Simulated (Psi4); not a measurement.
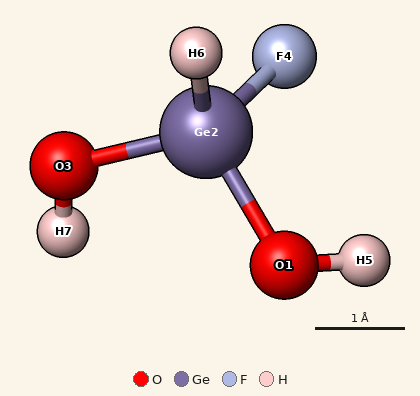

The structure as given in the input (ball-and-stick view, seen at a tilt; atoms are numbered from 1 in the order of the input). Sticks mark near contacts. Bond lengths as drawn: F–Ge 1.74 Å, Ge–H 1.52 Å, Ge–O 1.75 to 1.76 Å and H–O 0.96 Å.

**GeH$_{3}$O$_{2}$F: single-point calculation**

- system: GeH$_{3}$O$_{2}$F, multiplicity 3
- method: PBE0/def2-SVP, UKS (Psi4 1.11)

The geometry is that of the parent species in another charge or spin state. The geometry comes from this level: PBE0-D4/def2-TZVP.

### Input (input.in)
```
memory 2200 mb

molecule {
  0 3
  O     -0.352900     1.140300    -0.859300
  Ge    -0.107500    -0.026800     0.432400
  O      1.518200    -0.656000     0.307600
  F     -1.260300    -1.284500     0.113200
  H     -1.209200     1.041800    -1.283900
  H     -0.331400     0.485800     1.847500
  H      1.804400    -0.768700    -0.603100
  symmetry c1
}

set {
  basis                def2-SVP
  reference            uks
  puream               true
  e_convergence        1e-09
  d_convergence        1e-08
  scf_type             pk
  dft_radial_points    99
  dft_spherical_points 590
  maxiter              100
}

E, wfn = energy("pbe0", return_wfn=True)
print_variables()
```

Command:
```bash
psi4 -i input.in -o input.out -n 1
```

### Log
```
Psi4 1.11 release

   => Loading Basis Set <=

    Name: DEF2-SVP
    Role: ORBITAL
    Keyword: BASIS

         ---------------------------------------------------------
                                   SCF
                              UKS Reference
                        1 Threads,   2098 MiB Core
         ---------------------------------------------------------

  ==> Geometry <==

    Molecular point group: c1
    Full point group: C1

    Geometry (in Angstrom), charge = 0, multiplicity = 3:

       Center              X                  Y                   Z               Mass
    ------------   -----------------  -----------------  -----------------  -----------------
         O           -0.251397748728     1.280008885820    -1.056668588743    15.994914619570
         GE          -0.005997748728     0.112908885820     0.235031411257    73.921177761000
         O            1.619702251272    -0.516291114180     0.110231411257    15.994914619570
         F           -1.158797748728    -1.144791114180    -0.084168588743    18.998403162730
         H           -1.107697748728     1.181508885820    -1.481268588743     1.007825032230
         H           -0.229897748728     0.625508885820     1.650131411257     1.007825032230
         H            1.905902251272    -0.628991114180    -0.800468588743     1.007825032230

  Running in c1 symmetry.

  Rotational constants: A =      0.19881  B =      0.18274  C =      0.11822 [cm^-1]
  Rotational constants: A =   5960.28938  B =   5478.38436  C =   3544.02077 [MHz]
  Nuclear repulsion =  327.327915065786726

  Charge       = 0
  Multiplicity = 3
  Electrons    = 60
  Nalpha       = 31
  Nbeta        = 29

  ==> Algorithm <==

  SCF Algorithm Type is PK.
  DIIS enabled.
  MOM disabled.
  Fractional occupation disabled.
  Guess Type is SAD.
  Energy threshold   = 1.00e-09
  Density threshold  = 1.00e-08
  Integral threshold = 1.00e-12

  ==> Primary Basis <==

  Basis Set: DEF2-SVP
    Blend: DEF2-SVP
    Number of shells: 39
    Number of basis functions: 89
    Number of Cartesian functions: 95
    Spherical Harmonics?: true
    Max angular momentum: 2

  ==> DFT Potential <==

   => LibXC <=

    Version 7.1.2

   => Composite Functional: PBE0 <=

    PBE0 Hyb-GGA Exchange-Correlation Functional

    Deriv               =              1
    GGA                 =           TRUE
    Meta                =          FALSE

    Exchange Hybrid     =           TRUE
    MP2 Hybrid          =          FALSE

   => Exchange Functionals <=

    0.7500   Perdew, Burke & Ernzerhof

   => Exact (HF) Exchange <=

    0.2500               HF

   => Correlation Functionals <=

    1.0000   Perdew, Burke & Ernzerhof

   => LibXC Density Thresholds  <==

    XC_HYB_GGA_XC_PBEH:  1.00E-15

   => Molecular Quadrature <=

    Radial Scheme          =       TREUTLER
    Pruning Scheme         =           NONE
    Nuclear Scheme         =       TREUTLER

    Blocking Scheme        =         OCTREE
    BS radius alpha        =              1
    Pruning alpha          =              1
    Radial Points          =             99
    Spherical Points       =            590
    Total Points           =         390019
    Total Blocks           =           2842
    Max Points             =            256
    Max Functions          =             86
    Weights Tolerance      =       1.00E-15

  ==> Integral Setup <==

  Using in-core PK algorithm.
   Calculation information:
      Number of atoms:                   7
      Number of AO shells:              39
      Number of primitives:             81
      Number of atomic orbitals:        95
      Number of basis functions:        89

      Integral cutoff                 1.00e-12
      Number of threads:                 1

  Performing in-core PK
  Using 16044030 doubles for integral storage.
  We computed 279553 shell quartets total.
  Whereas there are 304590 unique shell quartets.

  ==> DiskJK: Disk-Based J/K Matrices <==

    J tasked:                  Yes
    K tasked:                  Yes
    wK tasked:                  No
    Memory [MiB]:              848
    Schwarz Cutoff:          1E-12

  Cached 100.0% of DFT collocation blocks in 0.708 [GiB].

  Minimum eigenvalue in the overlap matrix is 2.5899944034E-02.
  Reciprocal condition number of the overlap matrix is 6.3503701373E-03.
    Using symmetric orthogonalization.

  ==> Pre-Iterations <==

  SCF Guess: Superposition of Atomic Densities via on-the-fly atomic UHF (no occupation information).

   -------------------------
    Irrep   Nso     Nmo
   -------------------------
     A         89      89
   -------------------------
    Total      89      89
   -------------------------

  ==> Iterations <==

                        Total Energy        Delta E     RMS |[F,P]|

   @UKS iter SAD: -2324.56157661625139   -2.32456e+03   0.00000e+00
   @UKS iter   1: -2326.60866890368743   -2.04709e+00   2.69664e-02 ADIIS/DIIS
   @UKS iter   2: -2324.51252326490339    2.09615e+00   4.88144e-02 ADIIS/DIIS
   @UKS iter   3: -2327.79026426080918   -3.27774e+00   6.56170e-03 ADIIS/DIIS
   @UKS iter   4: -2327.38472912811221    4.05535e-01   1.16058e-02 ADIIS/DIIS
   @UKS iter   5: -2327.91914380070375   -5.34415e-01   1.67794e-03 ADIIS/DIIS
   @UKS iter   6: -2327.92805674955207   -8.91295e-03   9.23326e-04 ADIIS/DIIS
   @UKS iter   7: -2327.93130952343427   -3.25277e-03   3.17077e-04 ADIIS/DIIS
   @UKS iter   8: -2327.93176018764234   -4.50664e-04   2.67555e-04 ADIIS/DIIS
   @UKS iter   9: -2327.93230009580202   -5.39908e-04   2.51603e-04 ADIIS/DIIS
   @UKS iter  10: -2327.93269588305793   -3.95787e-04   2.47842e-04 ADIIS/DIIS
   @UKS iter  11: -2327.93312057979347   -4.24697e-04   1.83394e-04 ADIIS/DIIS
   @UKS iter  12: -2327.93362018919879   -4.99609e-04   3.15622e-05 DIIS
   @UKS iter  13: -2327.93361249663803    7.69256e-06   3.78357e-05 DIIS
   @UKS iter  14: -2327.93363882170433   -2.63251e-05   3.55061e-06 DIIS
   @UKS iter  15: -2327.93363878274886    3.89555e-08   6.54690e-06 DIIS
   @UKS iter  16: -2327.93363919345438   -4.10706e-07   1.83532e-06 DIIS
   @UKS iter  17: -2327.93363921368291   -2.02285e-08   1.41060e-06 DIIS
   @UKS iter  18: -2327.93363922912340   -1.54405e-08   5.41718e-07 DIIS
   @UKS iter  19: -2327.93363923073639   -1.61299e-09   2.22883e-07 DIIS
   @UKS iter  20: -2327.93363923113748   -4.01087e-10   3.12007e-08 DIIS
   @UKS iter  21: -2327.93363923113975   -2.27374e-12   7.16759e-08 DIIS
   @UKS iter  22: -2327.93363923118432   -4.45652e-11   1.25154e-08 DIIS
   @UKS iter  23: -2327.93363923119068   -6.36646e-12   8.37463e-09 DIIS
  Energy and wave function converged.

  ==> Post-Iterations <==

   Electrons on quadrature grid:
      Nalpha   =   30.9999999596 ; deviation = -4.040e-08
      Nbeta    =   28.9999999641 ; deviation = -3.592e-08
      Ntotal   =   59.9999999237 ; deviation = -7.632e-08

   @Spin Contamination Metric:   8.026739446E-03
   @S^2 Expected:                2.000000000E+00
   @S^2 Observed:                2.008026739E+00
   @S   Expected:                1.000000000E+00
   @S   Observed:                1.000000000E+00

    Orbital Energies [Eh]
    ---------------------

    Alpha Occupied:

       1A   -399.109817     2A    -49.949242     3A    -44.444006
       4A    -44.442830     5A    -44.442687     6A    -24.736663
       7A    -19.362613     8A    -19.240037     9A     -6.340980
      10A     -4.500272    11A     -4.496767    12A     -4.495446
      13A     -1.310059    14A     -1.303796    15A     -1.296929
      16A     -1.293120    17A     -1.291817    18A     -1.159460
      19A     -1.133092    20A     -1.030683    21A     -0.659303
      22A     -0.579590    23A     -0.539280    24A     -0.529594
      25A     -0.474633    26A     -0.442528    27A     -0.419735
      28A     -0.408337    29A     -0.390374    30A     -0.361372
      31A     -0.084755

    Alpha Virtual:

      32A      0.025037    33A      0.038764    34A      0.054364
      35A      0.097100    36A      0.124536    37A      0.187878
      38A      0.324278    39A      0.342783    40A      0.357520
      41A      0.410164    42A      0.441280    43A      0.451005
      44A      0.566848    45A      0.618206    46A      0.694691
      47A      0.712746    48A      0.794426    49A      0.897893
      50A      0.924492    51A      1.004254    52A      1.022939
      53A      1.079804    54A      1.095855    55A      1.176651
      56A      1.251835    57A      1.281968    58A      1.326837
      59A      1.371664    60A      1.398765    61A      1.458042
      62A      1.527409    63A      1.570767    64A      1.610464
      65A      1.703971    66A      1.783116    67A      1.873281
      68A      2.138832    69A      2.193272    70A      2.278956
      71A      2.352504    72A      2.426223    73A      2.502611
      74A      2.536810    75A      2.569010    76A      2.708244
      77A      2.783069    78A      2.822665    79A      2.903414
      80A      2.953236    81A      2.988647    82A      3.132819
      83A      3.135364    84A      3.141971    85A      3.200267
      86A      3.220263    87A      3.512447    88A      3.604058
      89A      3.694768

    Beta Occupied:

       1A   -399.109113     2A    -49.948334     3A    -44.443092
       4A    -44.442415     5A    -44.442165     6A    -24.734205
       7A    -19.332738     8A    -19.234348     9A     -6.339035
      10A     -4.498786    11A     -4.495485    12A     -4.493904
      13A     -1.306357    14A     -1.301231    15A     -1.293764
      16A     -1.291623    17A     -1.290035    18A     -1.142437
      19A     -1.070315    20A     -1.015723    21A     -0.636083
      22A     -0.563188    23A     -0.510869    24A     -0.455300
      25A     -0.440036    26A     -0.406611    27A     -0.388191
      28A     -0.378744    29A     -0.354067

    Beta Virtual:

      30A     -0.269408    31A      0.012929    32A      0.046390
      33A      0.054848    34A      0.096531    35A      0.113010
      36A      0.150595    37A      0.199811    38A      0.340255
      39A      0.352419    40A      0.370388    41A      0.421028
      42A      0.460445    43A      0.466600    44A      0.595387
      45A      0.625872    46A      0.711749    47A      0.732582
      48A      0.823362    49A      0.947215    50A      0.975259
      51A      1.022727    52A      1.039369    53A      1.097946
      54A      1.105278    55A      1.199658    56A      1.261323
      57A      1.288973    58A      1.346550    59A      1.383624
      60A      1.425151    61A      1.462787    62A      1.549403
      63A      1.591557    64A      1.637893    65A      1.722097
      66A      1.791384    67A      1.900731    68A      2.173301
      69A      2.199110    70A      2.301069    71A      2.360957
      72A      2.436262    73A      2.518388    74A      2.559754
      75A      2.620382    76A      2.728823    77A      2.824954
      78A      2.891709    79A      2.921474    80A      2.958628
      81A      3.015056    82A      3.134679    83A      3.137988
      84A      3.155516    85A      3.205573    86A      3.230153
      87A      3.518856    88A      3.636151    89A      3.700922

    Final Occupation by Irrep:
              A
    DOCC [    29 ]
    SOCC [     2 ]
    NA   [    31 ]
    NB   [    29 ]

  @UKS Final Energy: -2327.93363923119068

   => Energetics <=

    Nuclear Repulsion Energy =            327.3279150657867262
    One-Electron Energy =               -3893.9094063031543556
    Two-Electron Energy =                1319.7546535129740732
    DFT Exchange-Correlation Energy =     -81.1068015067971118
    Empirical Dispersion Energy =           0.0000000000000000
    VV10 Nonlocal Energy =                  0.0000000000000000
    Total Energy =                      -2327.9336392311906820

  UHF NO Occupations:
  HONO-2 :   29  A 1.9975230
  HONO-1 :   30  A 1.0000000
  HONO-0 :   31  A 1.0000000
  LUNO+0 :   32  A 0.0024770
  LUNO+1 :   33  A 0.0009351
  LUNO+2 :   34  A 0.0003430
  LUNO+3 :   35  A 0.0001308

Computation Completed

Properties will be evaluated at   0.000000,   0.000000,   0.000000 [a0]

Properties computed using the SCF density matrix

 Multipole Moments:

 ------------------------------------------------------------------------------------
     Multipole            Electronic (a.u.)      Nuclear  (a.u.)        Total (a.u.)
 ------------------------------------------------------------------------------------

 L = 1.  Multiply by 2.5417464519 to convert [e a0] to [Debye]
 Dipole X            :         -1.3950180            1.6887256            0.2937076
 Dipole Y            :         -0.6007899            1.1295519            0.5287621
 Dipole Z            :          2.3843447           -2.7204787           -0.3361340
 Magnitude           :                                                    0.6919823

 ------------------------------------------------------------------------------------

	total time  =         29 seconds =       0.48 minutes

  Variable Map:
  ----------------------------------------------------------------------------
  "CURRENT ENERGY"              =>   -2327.933639231191
  "CURRENT REFERENCE ENERGY"    =>   -2327.933639231191
  "DD SOLVATION ENERGY"         =>       0.000000000000
  "DFT FUNCTIONAL TOTAL ENERGY" =>   -2327.933639231191
  "DFT TOTAL ENERGY"            =>   -2327.933639231191
  "DFT VV10 ENERGY"             =>       0.000000000000
  "DFT XC ENERGY"               =>     -81.106801506797
  "GRID ELECTRONS ALPHA"        =>      30.999999959604
  "GRID ELECTRONS BETA"         =>      28.999999964078
  "GRID ELECTRONS TOTAL"        =>      59.999999923682
  "NUCLEAR REPULSION ENERGY"    =>     327.327915065787
  "ONE-ELECTRON ENERGY"         =>   -3893.909406303154
  "PCM POLARIZATION ENERGY"     =>       0.000000000000
  "PE ENERGY"                   =>       0.000000000000
  "SCF ITERATION ENERGY"        =>   -2327.933639231191
  "SCF ITERATIONS"              =>      23.000000000000
  "SCF TOTAL ENERGY"            =>   -2327.933639231191
  "TWO-ELECTRON ENERGY"         =>    1319.754653512974
  "XC GRID RADIAL POINTS"       =>      99.000000000000
  "XC GRID SPHERICAL POINTS"    =>     590.000000000000
  "XC GRID TOTAL POINTS"        =>  390019.000000000000

  Array Variable Map:
  ----------------------------------------------------------------------------
  "CURRENT DIPOLE"              =>       0.293707556322 ... -0.336133967613 1 by 3
  "SCF DIPOLE"                  =>       0.293707556322 ... -0.336133967613 1 by 3
  "SCF TOTAL ENERGIES"          =>   -2324.561576616251 ... -2327.933639231191 1 by 24

    Psi4 run time: 0:00:29.28
```

### Key numbers

| quantity | value |
| --- | --- |
| outcome | converged |
| total energy | −2327.933639 hartree |
| basis functions | 89 |
| ⟨S²⟩ | 2.008 |
| dipole moment | 1.76 D |
| hardware | 1 thread of Intel Xeon (Sapphire Rapids), 32 GiB of memory available, shared host |
| wall time | 31 s |
| peak memory | 1.1 GiB |
